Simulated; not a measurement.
A series of calculations on C$_{2}$H$_{7}$B and related structures

Part 1: Relaxation

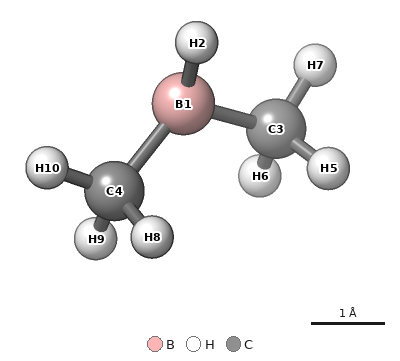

Starting structure of C2H7B. Style: ball-and-stick. Shown at a tilt.



Method: RKS PBE0-D4/def2-TZVP.

Input
```yaml
crystal:
  periodic: [false, false, false]
  atoms:
    - {symbol: B, position_ang: [-0.374616, 0.254489, -0.261495]}
    - {symbol: H, position_ang: [-1.091047, 0.814777, -1.063239]}
    - {symbol: C, position_ang: [0.959057, 1.046602, 0.123608]}
    - {symbol: C, position_ang: [-1.117844, -0.532307, 0.905145]}
    - {symbol: H, position_ang: [0.689460, 1.916943, 0.732419]}
    - {symbol: H, position_ang: [1.659808, 0.458242, 0.731356]}
    - {symbol: H, position_ang: [1.512491, 1.445135, -0.735599]}
    - {symbol: H, position_ang: [-1.568107, 0.192556, 1.592306]}
    - {symbol: H, position_ang: [-0.444096, -1.147499, 1.517153]}
    - {symbol: H, position_ang: [-1.930477, -1.172666, 0.549784]}
basis:
  gaussian: {orbitals: def2-TZVP}
hamiltonian: {xc: pbe0, dispersion: d4}
relax: {f_tol: 0.005, max_steps: 200}
```

Command:
```bash
dft run in.yaml --threads 4 --pin off --events-out ev --progress --plain --max-ram 9574MiB
```

### What does the optimiser find from here?

H5 moves most after the best rigid fit: 0.79 Å. By element the largest moves are H 0.79 Å, B 0.46 Å, C 0.09 Å. Near-neighbour distances that change, for instance: B1–C3 1.598 → 1.558 Å, B1–C4 1.591 → 1.558 Å, B1–H2 1.212 → 1.204 Å, C3–H7 1.097 → 1.102 Å. Among the angles between lasting bonds that change: B1–C3–H7 114.4° → 105.5°, C3–B1–C4 117.3° → 123.5°, B1–C3–H5 108.8° → 113.8°. Over 31 accepted moves (38 points after the start) the energy falls by 37.7 kJ/mol. The largest force component goes from 2.4 to 0.0015 eV/Å. The line search rejected the trial steps at points 8, 14, 26, 27, 29, 30, 37 of the run, counted from 0. The forces were under the threshold at step 19 (counted from 0), but the run went on from there. The run took 40 s on 4 threads of Arm Neoverse V1, on a shared host.

History of the run:

```
step  E − E(0), kJ/mol  largest force component, eV/Å      note
   0              0.00                         2.4107          
   1            -31.52                         0.5862          
   2            -35.11                         0.7775          
   3            -36.97                         0.0995          
   4            -37.16                         0.0258          
   5            -37.22                         0.0953          
   6            -37.26                         0.0479          
   7            -37.29                         0.0066          
   8            -37.27                         0.0877  rejected
   9            -37.30                         0.0211          
  10            -37.30                         0.0679          
  11            -37.33                         0.0150          
  13            -37.34                         0.0088          
  14            -37.34                         0.0299  rejected
  16            -37.34                         0.0155          
  17            -37.34                         0.0077          
  19            -37.34                         0.0003          
  20            -37.35                         0.0145          
  22            -37.37                         0.0731          
  23            -37.37                         0.1515          
  25            -37.51                         0.0035          
  26            -36.18                         0.3874  rejected
  28            -37.57                         0.0363          
  29            -37.54                         0.1429  rejected
  31            -37.62                         0.0121          
  32            -37.67                         0.0353          
  34            -37.72                         0.0226          
  35            -37.73                         0.0036          
  37            -37.73                         0.0177  rejected
  38            -37.73                         0.0015
```

Final geometry:

```xyz
10

B    -0.5126    0.5812    0.0300
H    -1.2351    1.1155   -0.7718
C     0.9437    1.1131    0.1799
C    -1.0842   -0.6056    0.8611
H     1.0291    2.1977    0.0755
H     1.4655    0.7842    1.0815
H     1.4979    0.6985   -0.6778
H    -1.7100   -0.1446    1.6423
H    -0.3358   -1.2143    1.3737
H    -1.7639   -1.2495    0.2970
```

The end point in the same view:

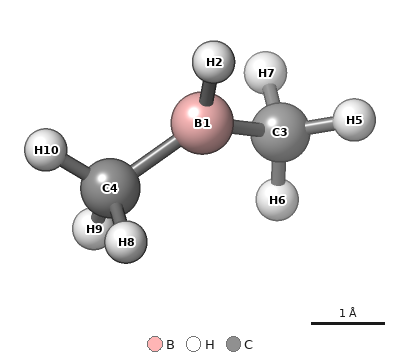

Part 2: Relaxation

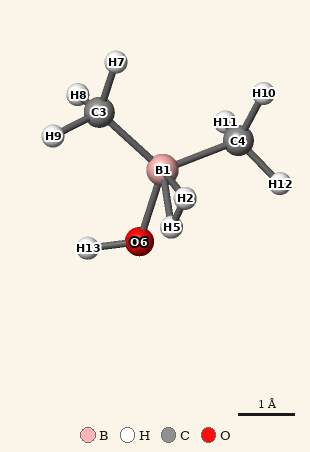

This is the input geometry for a relaxation of C2H9BO (started from a transition state, displaced along its imaginary mode). The picture is a ball-and-stick view, seen at a tilt.

Theory: RKS PBE0-D4/def2-TZVP.

The input:
```yaml
crystal:
  periodic: [false, false, false]
  atoms:
    - {symbol: B, position_ang: [-0.030336, -0.157694, -0.193611]}
    - {symbol: H, position_ang: [-0.828782, 0.475865, -1.313882]}
    - {symbol: C, position_ang: [1.020369, 0.983439, 0.177810]}
    - {symbol: C, position_ang: [-1.164337, -0.535653, 0.856953]}
    - {symbol: H, position_ang: [-0.507914, -0.090959, -1.551235]}
    - {symbol: O, position_ang: [0.462380, -1.290223, -0.987646]}
    - {symbol: H, position_ang: [0.624218, 1.887366, 0.647271]}
    - {symbol: H, position_ang: [1.682982, 0.519384, 0.922748]}
    - {symbol: H, position_ang: [1.653423, 1.294818, -0.657393]}
    - {symbol: H, position_ang: [-1.706206, 0.291987, 1.323688]}
    - {symbol: H, position_ang: [-0.634181, -1.052846, 1.669705]}
    - {symbol: H, position_ang: [-1.894359, -1.243647, 0.461596]}
    - {symbol: H, position_ang: [1.322742, -1.081837, -1.355904]}
basis:
  gaussian: {orbitals: def2-TZVP}
hamiltonian: {xc: pbe0, dispersion: d4}
relax: {f_tol: 0.005, max_steps: 200}
```

Command:
```bash
dft run in.yaml --threads 4 --pin off --events-out ev --progress --plain --max-ram 9574MiB
```

> What does the optimiser find from here?

The atom that moves furthest after the best rigid fit is H2 (3.02 Å). Largest moves by element: H 3.02 Å, O 1.21 Å, C 0.79 Å, B 0.56 Å. Some distances before and after: B1–H2 1.515 → 4.301 Å, B1–H5 1.441 → 3.588 Å, B1–O6 1.468 → 1.365 Å, H2–H5 0.693 → 0.748 Å. Bonds break: B1–H5 (1.44 → 3.59 Å). Among the angles between lasting bonds that change: B1–C4–H10 117.1° → 109.2°, B1–C4–H11 104.8° → 111.9°, B1–C3–H7 116.9° → 111.5°. Over 84 accepted moves (93 points after the start) the energy falls by 136.2 kJ/mol. Largest force component: 3.5 eV/Å at the start, 0.0044 eV/Å at the end. The line search rejected the trial steps at points 9, 27, 29, 39, 45, 52, 58, 71 and more of the run, counted from 0. The forces were under the threshold at step 41 (counted from 0), but the run went on from there.

History of the run:

```tsv
step	E − E(0), kJ/mol	largest force component, eV/Å	note
0	0.00	3.4972	
1	-41.32	1.2730	
2	-72.05	1.2670	
3	-108.20	0.7846	
4	-123.51	0.3026	
5	-130.11	0.1647	
6	-131.54	0.4228	
7	-133.52	0.2223	
8	-134.22	0.1628	
9	-133.57	0.7322	rejected
10	-134.65	0.1023	
14	-135.36	0.0611	
19	-135.58	0.0511	
23	-135.59	0.0106	
27	-135.54	0.2008	rejected
32	-135.64	0.0442	
36	-135.69	0.1237	
41	-135.82	0.0049	
45	-135.85	0.1237	rejected
49	-136.04	0.0254	
54	-136.12	0.0413	
58	-136.10	0.1184	rejected
62	-136.18	0.0268	
67	-136.20	0.0294	
71	-136.21	0.0429	rejected
76	-136.22	0.0184	
80	-136.23	0.0085	
84	-136.24	0.0184	
89	-136.25	0.0068	
93	-136.25	0.0044
```

The structure at the end:

```xyz
13

B     0.2897    0.1779    0.1130
H    -2.1555   -1.7634   -2.8449
C     1.5185    0.8976    0.7864
C    -0.9846   -0.2360    0.9287
H    -1.6080   -1.3935   -2.4947
O     0.2910   -0.1159   -1.2198
H     1.1955    1.6996    1.4567
H     2.0531    0.1796    1.4200
H     2.2444    1.3144    0.0817
H    -1.5660    0.6626    1.1691
H    -0.7252   -0.6873    1.8909
H    -1.6395   -0.9166    0.3818
H     1.0866    0.1811   -1.6687
```

The end point in the same view:

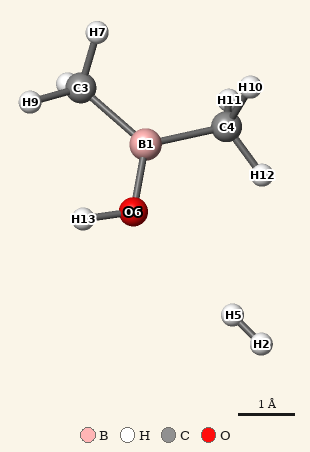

Part 3: Reaction

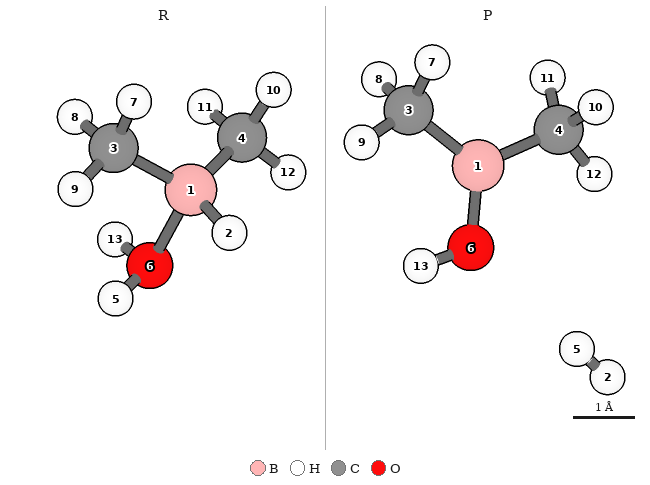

Reactant (R) and product (P) of one elementary step of C2H9BO. A ball-and-stick model, seen at a tilt.

Stationary points at PBE0-D4/def2-TZVP, single-point energies with CCSD(T)/CBS, RPA@PBE, wB97X-V (def2-TZVPP where no basis is named). The energies are electronic, without zero-point or thermal terms, and both ends are the minima reached downhill from the saddle, with any fragments still in contact. CCSD(T)/CBS stands for a frozen-core estimate: MP2 correlation extrapolated from def2-TZVPP and def2-QZVPP, CCSD(T) minus MP2 from the smaller set.

R:
```xyz
13

B    -0.3734    0.2511   -0.2665
H    -1.0832    0.8069   -1.0772
C     0.9427    1.0584    0.1466
C    -1.1262   -0.5527    0.8823
H     0.7380   -0.6247   -2.0044
O     0.2293   -1.0412   -1.2989
H     0.6510    1.9213    0.7558
H     1.6406    0.4756    0.7630
H     1.5056    1.4696   -0.7004
H    -1.5980    0.1618    1.5658
H    -0.4550   -1.1627    1.5022
H    -1.9239   -1.2016    0.5089
H     0.8525   -1.5619   -0.7772
```

P:
```xyz
13

B     0.2851    0.1866    0.1106
H    -2.1015   -1.8691   -2.8177
C     1.4942    0.9473    0.7746
C    -0.9837   -0.2390    0.9289
H    -1.5641   -1.4799   -2.4728
O     0.2995   -0.1343   -1.2158
H     1.1500    1.7554    1.4268
H     2.0415    0.2545    1.4252
H     2.2141    1.3657    0.0648
H    -1.5862    0.6511    1.1482
H    -0.7190   -0.6645    1.9013
H    -1.6205   -0.9451    0.3932
H     1.0905    0.1712   -1.6672
```

What is the transition state like, and how high is the barrier?

Answer. Counted by bonded pieces, R holds C₂H₉BO and P holds C₂H₇BO + H₂. From R over the saddle to P, a bond forms: H2–H5 (2.50 → 1.03 → 0.75 Å). Bonds break: B1–H2 (1.21 → 1.36 → 4.30 Å), H5–O6 (0.96 → 1.24 → 2.62 Å). Bonds that stay but change much: B1–O6 (1.76 → 1.60 → 1.36 Å). The saddle has one imaginary mode, 1287i cm⁻¹. With CCSD(T)/CBS the barrier is 21.8 kcal/mol from R and 44.9 kcal/mol from P, and P lies 23.1 kcal/mol below R.

```csv
level,barrier from R (kcal/mol),barrier from P (kcal/mol),P less R (kcal/mol)
CCSD(T)/CBS,21.8,44.9,−23.1
RPA@PBE,21.8,44.5,−22.7
wB97X-V,20.8,43.8,−23.0
```

Against CCSD(T)/CBS, RPA@PBE comes closest on the barrier from R (0.0 kcal/mol) and wB97X-V misses most (−1.0 kcal/mol).

Saddle geometry:

```xyz
13

B    -0.1285   -0.0232   -0.1955
H    -0.8263    0.5098   -1.2382
C     1.0298    0.9843    0.1899
C    -1.1657   -0.5379    0.8754
H    -0.3308   -0.3328   -1.5636
O     0.3902   -1.2379   -1.1057
H     0.6345    1.8932    0.6517
H     1.6895    0.5175    0.9310
H     1.6517    1.2983   -0.6551
H    -1.7148    0.2877    1.3374
H    -0.6320   -1.0580    1.6789
H    -1.8971   -1.2376    0.4636
H     1.2994   -1.0635   -1.3698
```

The saddle point in the same view, with dashed sticks for the bonds that form or break:

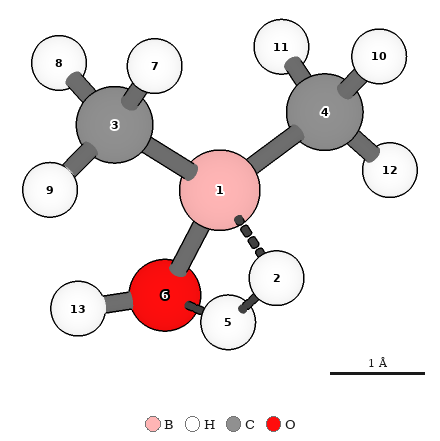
